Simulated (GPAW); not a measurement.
Atomisation calculation, with input and output: GeH4O2

System: GeH4O2 (Ge(OH)2H2).
Method: RPBE/plane waves, RKS, scalar-relativistic datasets (GPAW 26.7.0).

The geometry comes from this level: GFN2-xTB.

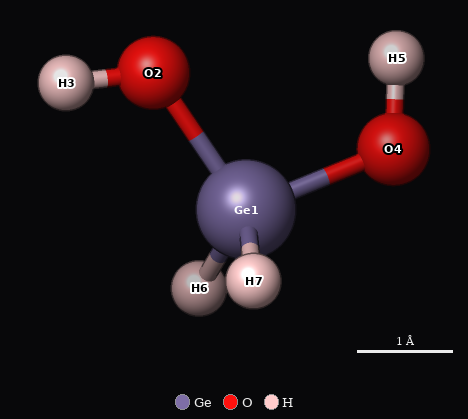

Fig. 1: The structure (ball-and-stick view, seen at a tilt; atoms are numbered from 1 in the order of the input). Sticks mark near contacts.

### The input (atomise.py)
```python
import numpy as np
from ase import Atoms
from ase.units import Bohr
from gpaw import GPAW, PW

# Set up the molecule
positions_bohr = np.array(
              [[ -0.540802,   0.084754,  -0.743456],
               [ -0.309065,   0.036944,   2.552018],
               [ -1.819164,   0.239334,   3.512850],
               [  2.540964,  -0.343269,  -1.691475],
               [  3.703051,  -0.546471,  -0.324863],
               [ -1.450875,   2.618896,  -1.646140],
               [ -2.124109,  -2.090207,  -1.658953]])
atoms = Atoms('GeOHOHHH', positions=positions_bohr * Bohr)
atoms.center(vacuum=4.5)

# DFT calculator
gpaw_calc = GPAW(mode={'name': 'pw', 'ecut': 400},
                 xc='RPBE',
                 maxiter=100,
                 symmetry='off',
                 txt='molecule.txt')
atoms.calc = gpaw_calc

e = atoms.get_potential_energy()
e_mol = {'RPBE': e}

# Atoms
e_atom = {}
for symbol in sorted(set(atoms.symbols)):
    atom = Atoms(symbol, cell=atoms.cell, pbc=atoms.pbc)
    atom.center()
    atom.calc = GPAW(mode=PW(400),
                     xc='RPBE',
                     maxiter=150,
                     symmetry='off',
                     hund=True,
                     txt=f'{symbol}_atom.txt')
    e = atom.get_potential_energy()
    e_atom[symbol] = {'RPBE': e}

atomisation = {xc: sum(e_atom[x][xc] for x in atoms.symbols) - e_mol[xc] for xc in e_mol}
for xc, de in atomisation.items():
    print(f'{xc:32} {de:9.3f} eV')
```

Run on 1 thread of AMD EPYC (Zen 3), 189 GiB of memory available, shared host.

Command:
```bash
python atomise.py > atomise.log
```

### Output
```
RPBE                                21.898 eV
```

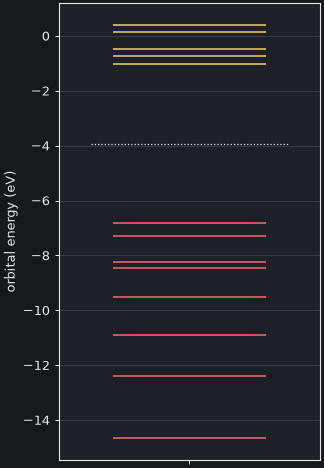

Fig. 2: Orbital energies near the frontier; the dotted line parts filled from empty levels, and levels within 0.02 eV of each other stand side by side. Highest filled −6.81 eV, lowest empty −1.03 eV, 5.78 eV apart.

### Summary

- outcome: converged
- energy relative to the program's reference atoms: −27.7633 eV
- atomisation energy: 21.898 eV
- HOMO: −6.81 eV
- LUMO: −1.03 eV
- dipole moment: 1.73 D
- wall time: 2.3 min
- peak memory: 0.94 GiB
